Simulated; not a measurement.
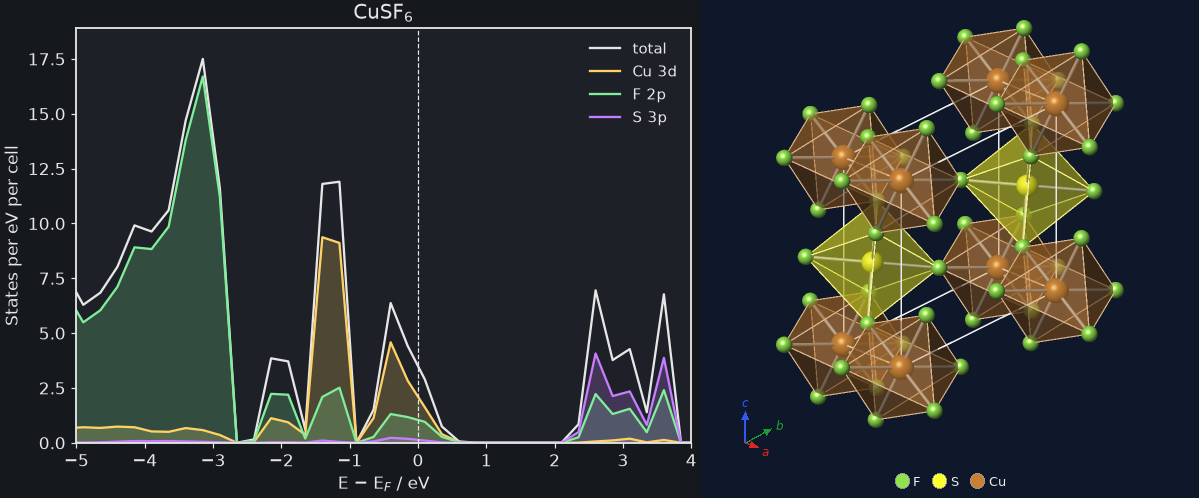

Density of states, beside the structure. Energies are counted from the Fermi level. The partial curves are projected on Löwdin-orthogonalised atomic shells.

System: CuSF₆, space group P-1 (No. 2), 8 atoms in the cell, a structure borrowed from another compound.

DFT with r2SCAN, PAW plane waves, no spin polarisation, 4×4×5 k mesh, 500 eV cutoff.

Q: Metal or insulator, and how many states lie at the Fermi level?

A: It is a metal. The density of states at the Fermi level isn't well fixed here: it changes fast, and within 0.3 eV it runs from 1.2 to 5.6 per eV and cell.

Q: Where is the centre of the Cu 3d band?

A: Over the range shown, the centre of the Cu 3d weight lies 1.4 eV below the Fermi level, and about 95 % of the shell is filled.

Q: Where is the tallest peak in the window, and which states make it?

A: The tallest peak in the window is at −3.2 eV; by projected weight it is F 2p almost alone.

The structure was built from a prototype or by substitution, so it need not be a known phase. The electron count is odd and the run has no spin polarisation, so a magnetic state may lie lower. The atoms aren't at rest in this cell (largest force 1.6 eV/Å), so the relaxed material can differ. The cell is at −9 GPa in this functional.

Run time: the run behind this (8 atoms in its input) needed 77 s of wall time on one thread (processor not recorded). The program was a development build.
